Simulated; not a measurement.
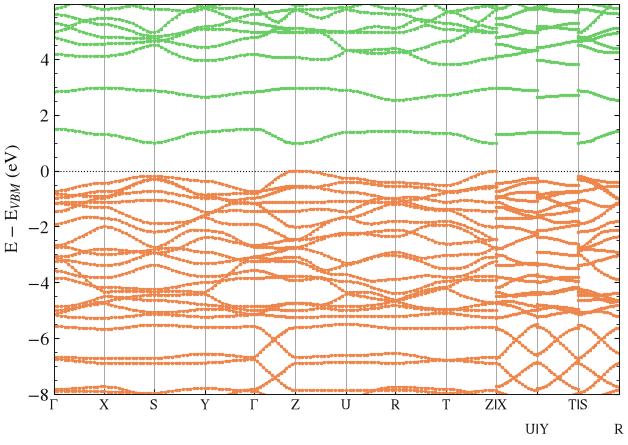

Band structure. Energies are counted from the top of the valence band.

Which Bravais lattice do the labels of the path belong to?

A primitive orthorhombic lattice: the path Γ–X–S–Y–Γ–Z–U–R–T–Z|X–U|Y–T|S–R runs through the special points of its Brillouin zone.

The material is PdPtC$_{4}$N$_{4}$, space group P222 (No. 16), 10 atoms in the cell.

DFT PBE, scalar-relativistic, plane waves, PAW, no spin polarisation, 6×6×4 k mesh, 420 eV cutoff.

Metal, semiconductor or insulator, and what is the gap?

A semiconductor. The gap along this path is 0.98 eV and direct: both edges lie at Z.

How many bands meet at the valence-band top?

The top valence level at Z is a single band, not degenerate (spin aside).

What are the direct gaps at U, Γ and T?

The direct gaps are 1.63 eV at U, 2.24 eV at Γ and 1.86 eV at T.

How much do the top valence band and the lowest conduction band disperse along the path?

The top valence band spans 0.7 eV and the lowest conduction band 0.5 eV.

The structure is an invented one, so it need not be a known or stable phase. Spin-orbit coupling is left out, which matters for Pt.

The PBE single point behind this (10 atoms in its input) took 4.6 min on one thread of AMD EPYC 9R14 (Zen 4), with a peak memory of 1.3 GiB. Launch command: `dft run input.yaml --threads 1 --pin off --max-ram 2560MiB --backend cpu --events-out ev --progress --plain --runs-dir out`. The host was shared, so the time is rough. The program was a development build.
